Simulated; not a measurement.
## Electronic structure of F4Ge in real space

Input

```
crystal:
  periodic: [false, false, false]
  atoms:
    - {symbol: F, position_ang: [0.633562, 1.108363, -0.440188]}
    - {symbol: F, position_ang: [0.609584, -1.637677, -0.857808]}
    - {symbol: F, position_ang: [-0.123161, -0.602201, 1.613295]}
    - {symbol: F, position_ang: [-1.783122, -0.253190, -0.586369]}
    - {symbol: Ge, position_ang: [-0.165795, -0.346176, -0.067771]}
basis:
  gaussian:
    orbitals: def2-TZVPD
output: {forces: true, orbitals: {seedname: orbitals}}
hamiltonian:
  xc: pbe0
magnetization:
  spin_polarized: false
```

Launched as:

```sh
dft run input.yaml --threads 1 --pin off --max-ram 2610MiB --events-out events.jsonl --progress --plain --runs-dir runs
```

Geometry: r2SCAN-D4/def2-SVP.

Method: isolated molecule in a Gaussian basis; Kohn-Sham density functional theory, functional PBE0.

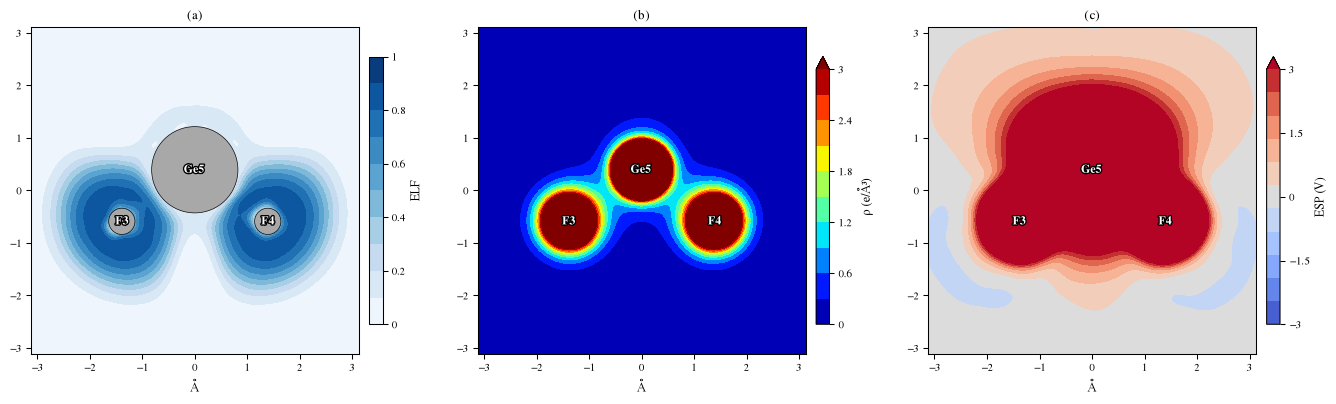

Figure 1. (a) electron localisation function; (b) total electron density; (c) electrostatic potential on the plane of atoms F3, Ge5 and F4. Grey discs cover the atomic cores in the ELF map.

What do the fields say about this system?

Answer. Atoms in the plane: F and Ge. Ge–F (1.70 Å): ρ is about 1.1 e/Å³ halfway; the ELF peaks at about 0.80 in the valence shell of F, 0.6 Å from its nucleus, and is about 0.20 at the midpoint. The ELF also peaks beside F3 and F4, away from the bonds: lone-pair regions. In this plane, outside the dense part of the molecule, the potential is most negative (−0.4 V) near F3 and F4.

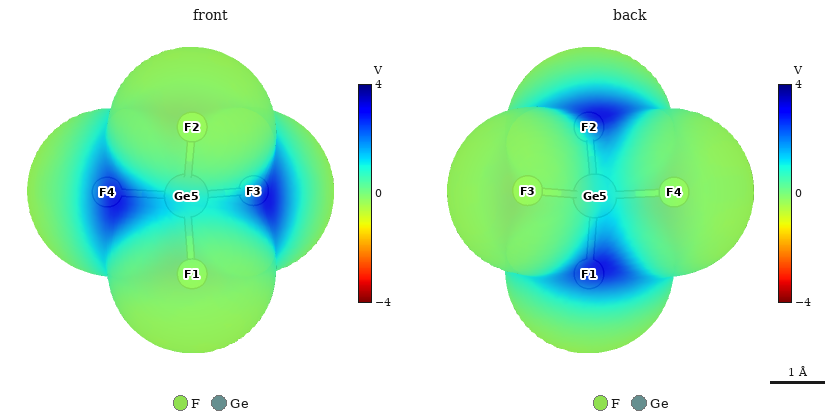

Figure 2. The electrostatic potential painted on the density surface at 0.002 e/bohr³, seen from the front and from behind; the colour scale runs from red (negative) to blue (positive).

Describe the electrostatic potential map.

Answer. The most negative region (about −0.3 V) lies over F1, F2, F3 and F4, the most positive (about +3.0 V) over Ge5.

How polar is the molecule by this calculation?

Answer. Its dipole moment is zero.

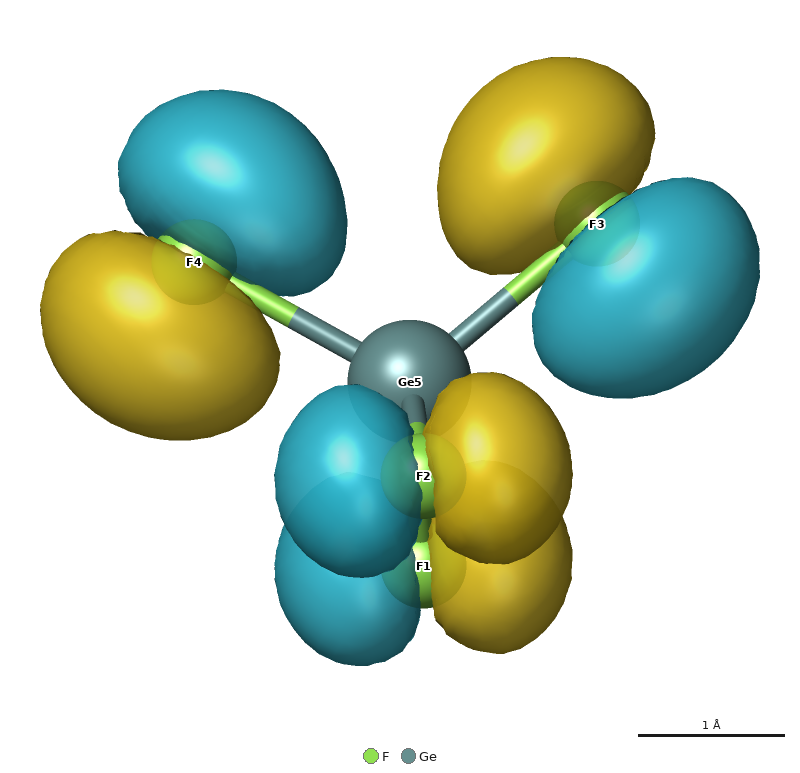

Figure 3. The HOMO at ±0.1 Å⁻³ᐟ² (yellow and cyan are the two phases), seen from one side.

Describe this orbital and give its energy.

Answer. By Hirshfeld shares it lies mainly on F4 (about 35 %), F3 (about 35 %), F2 (about 10 %) and F1 (about 10 %); largely a combination of lone pairs on F4, F3, F2 and F1. It is one of a degenerate set, so its orientation is arbitrary. Its energy is −12.74 eV.

The run behind this (5 atoms in its input) needed 12 s on one thread of Arm Neoverse V1. The host was shared, and the program was a development build.
